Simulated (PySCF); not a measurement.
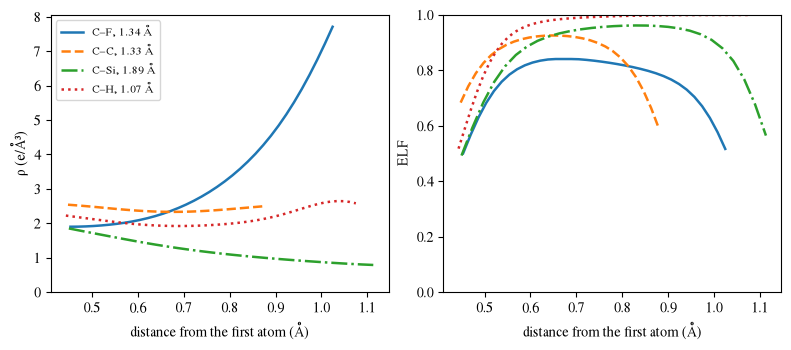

*C$_{4}$H$_{6}$F$_{4}$Si. Total electron density and electron localisation function along straight lines between neighbouring atoms. The curves leave out the atomic cores.*

Geometry: GFN2-xTB.

Computed with PySCF, PBE0/pcSseg-1, SCF density, gas phase, non-relativistic.

```xyz
15

C    -2.5013   -0.3937    0.7730
Si   -1.5322    0.4539   -0.6166
C     0.2654   -0.1747   -0.4729
F     0.3941   -1.4937   -0.6949
C     1.3469    0.5347   -0.1736
C     2.7231   -0.0464   -0.0637
F     3.1449   -0.6247   -1.2006
F     3.6294    0.8985    0.2374
F     2.8229   -0.9818    0.8971
H    -2.4250   -1.4759    0.6988
H    -2.1284   -0.1039    1.7524
H    -3.5548   -0.1335    0.7307
H    -1.4676    1.9086   -0.4698
H    -1.9959    0.0491   -1.9442
H     1.2741    1.5916    0.0082
```

What can be read from the curves?

Answer. C–F (1.34 Å): ρ is about 2.4 e/Å³ halfway; the ELF peaks at about 0.85 between the atoms; a shared but strongly polarised pair.
C–C (1.33 Å): ρ is about 2.3 e/Å³ halfway; the ELF peaks at about 0.95 between the atoms; a multiple bond.
C–Si (1.89 Å): the density is about 0.92 e/Å³ at the midpoint; the ELF peaks at about 0.95 between the atoms; a shared electron pair.
C–H (1.07 Å): ρ is about 2.1 e/Å³ halfway; the ELF climbs to about 1 towards the hydrogen, as it does in any bond to H: a covalent bond by its length.

Time and hardware: the PBE0/pcSseg-1 NMR shielding run behind this (15 atoms in its input) took 67 s of wall time on one thread of Arm Neoverse N1, with a peak memory of 0.83 GiB. The host was shared with other jobs.
